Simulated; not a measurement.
# Random alloy of the zinc-blende GaP-InP line, x = 0.25 (64 atoms), relaxed: mesh and functional compared

Which bonds does the relaxation leave, and how do the Kohn-Sham gap, forces and pressure change with k-mesh and functional?

Calculated with an electronic-structure code: Kohn-Sham DFT, PBE, PAW (set soft_2), plane waves; cutoff 420 eV, Γ point, fermi-dirac smearing of 0.025 eV.

**The cell**

The cell holds 64 atoms: 24 Ga, 32 P and 8 In. Its edges and angles: a = 11.245 Å, b = 11.245 Å, c = 11.245 Å, α = 90.0°, β = 90.0°, γ = 90.0°. It derives from GaP (zinc-blende GaP-InP) and InP, repeated 2×2×2. Zinc-blende GaP-InP: 64 atoms, 8 of 32 Ga sites given to In at random, cell and internal coordinates interpolated linearly between the end members (Vegard's rule); not relaxed, displaced by a Gaussian of 0.02 Å. Lattice constants are starting values near those of PBE.

Cell and atoms were relaxed with PBE. The walk converged after 4 steps by the program's count, with a largest force component of 0.00732 eV/Å; it began at an r.m.s. force component of 0.57 eV/Å. The edges went from 11.245, 11.245, 11.245 to 11.248, 11.256, 11.251 Å, and the volume from 22.218 to 22.256 Å³ an atom (+0.2 %).

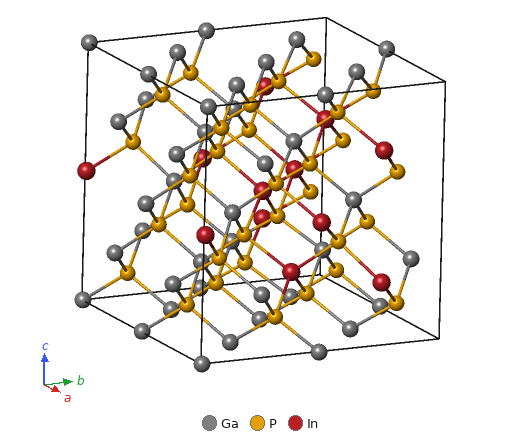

The relaxed cell. Bonds to atoms that aren't drawn are left out. Some periodic images of atoms are drawn too.

The input of the reference single point:

```yaml
crystal:
  lattice:
    - [11.24756, -0.00044, -0.00137]
    - [-0.00044, 11.2564, -0.00066]
    - [-0.00137, -0.00066, 11.25059]
  atoms:
    - { symbol: Ga, position: [0.00064, 0.00418, 0.99975] }
    - { symbol: P, position: [0.12678, 0.12532, 0.12329] }
    - { symbol: Ga, position: [0.00276, 0.24788, 0.24541] }
    - { symbol: P, position: [0.1327, 0.36716, 0.36695] }
    [... 58 atom lines left out ...]
    - { symbol: Ga, position: [0.74534, 0.7549, 0.50086] }
    - { symbol: P, position: [0.86188, 0.87778, 0.62708] }
kpoints:
  mp_grid: { grid: [1, 1, 1] }
hamiltonian:
  xc: pbe
scf:
  occupations: { method: fermi_dirac, width: 0.025 }
output:
  forces: true
  stress: true
  populations: true
  dos:
    method: { smearing: { sigma: 0.08 } }
    de: 0.05
    projected: { site_lists: { Ga: [Ga], In: [In], P: [P] } }
  eigenvalues: true
  write_density: true
  write_potential: true
  volumetric_format: npy
```

**Bonds after relaxation**

Bonds by pair of elements; cutoffs follow the first minimum of g(r), held within bounds set by covalent radii, and pairs that aren't listed don't count as bonded:

| pair A-B | cutoff (Å) | bonds | mean length (Å) | spread (Å) | shortest (Å) | B about A | A about B |
| --- | --- | --- | --- | --- | --- | --- | --- |
| P-Ga | 2.83 | 96 | 2.40 | 0.015 | 2.36 | 3 | 4 |
| P-In | 2.98 | 32 | 2.54 | 0.011 | 2.52 | 1 | 4 |

How many atoms have how many bonded neighbours:

| element | mean | 4 |
| --- | --- | --- |
| Ga | 4 | 24 |
| In | 4 | 8 |
| P | 4 | 32 |

**Levels of theory**

Single points at the relaxed geometry:

| functional | k-mesh | Kohn-Sham gap (eV) | pressure (GPa) | r.m.s. force component (eV/Å) | SCF cycles | time |
| --- | --- | --- | --- | --- | --- | --- |
| PBE | 1×1×1 | 1.077 | 0.00 | 0.003 | 8 | 31 s |
| PBE | 2×2×2 | 1.090 | -0.25 | 0.009 | 8 | 5.1 min |
| HSE06 | 1×1×1 | 1.994 | -1.88 | 0.020 | 23 | 7.8 min |
| r2SCAN | 1×1×1 | 1.527 | -2.20 | 0.010 | 9 | 67 s |
| PBEsol | 1×1×1 | 0.993 | -2.78 | 0.006 | 8 | 27 s |

The gap is that between the highest filled and lowest empty Kohn-Sham level on the run's k-points. Cutoffs: 420 eV for PBE, HSE06 and PBEsol; 500 eV for r2SCAN. Times come from shared hosts and are rough.

**Findings**

The Kohn-Sham gap is 1.08 eV with PBE on the 1×1×1 mesh and 1.09 eV on 2×2×2. On the 1×1×1 mesh HSE06 changes the gap by +0.92 eV against PBE. Carrying that shift over to the 2×2×2 mesh gives 1.09 + 0.92 = 2.01 eV, an estimate that takes the shift to be alike at all k-points. On the reference's mesh the gap changes with r2SCAN by +0.45 eV and PBEsol by -0.08 eV. Against the reference the pressure changes with HSE06 by -1.9 GPa, r2SCAN by -2.2 GPa and PBEsol by -2.8 GPa; a negative change means a smaller volume than PBE would take. The denser mesh moves the energy by -69.8 meV/atom and the pressure by -0.25 GPa, so the reference mesh, on which the relaxation ran, isn't converged.

Limits: All single points share the geometry relaxed with PBE. One random arrangement of the atoms on their sites. In some runs the program notes that it cut back its work space to fit the memory limit, the exchange threshold is loose for the stress and the SCF threshold is loose for the stress.

Measured cost of this study's runs, whether or not they are used above (InGa3P4, 64 atoms), all on 4 threads of Arm Neoverse V1, shared host:

| run | level | k-mesh | cutoff | wall time |
| --- | --- | --- | --- | --- |
| SCF | PBE | 1×1×1 | 420 eV | 20 s |
| cell relaxation | PBE | 1×1×1 | 420 eV | 80 s |
| SCF and DOS | PBE | 1×1×1 | 420 eV | 31 s |
| SCF and DOS | PBE | 2×2×2 | 420 eV | 5.1 min |
| SCF and DOS | HSE06 | 1×1×1 | 420 eV | 7.8 min |
| SCF and DOS | r2SCAN | 1×1×1 | 500 eV | 67 s |
| SCF and DOS | PBEsol | 1×1×1 | 420 eV | 27 s |

[Logs are printed without paths, hosts, clocks, repeated set-up lines and the standing remarks that a program may print on its own settings, such as how far it seeks lower states.]

[Hosts, paths, dates, database ids (printed as entryN), source tags and the programs' standing remarks are cut or masked in the printed files.]
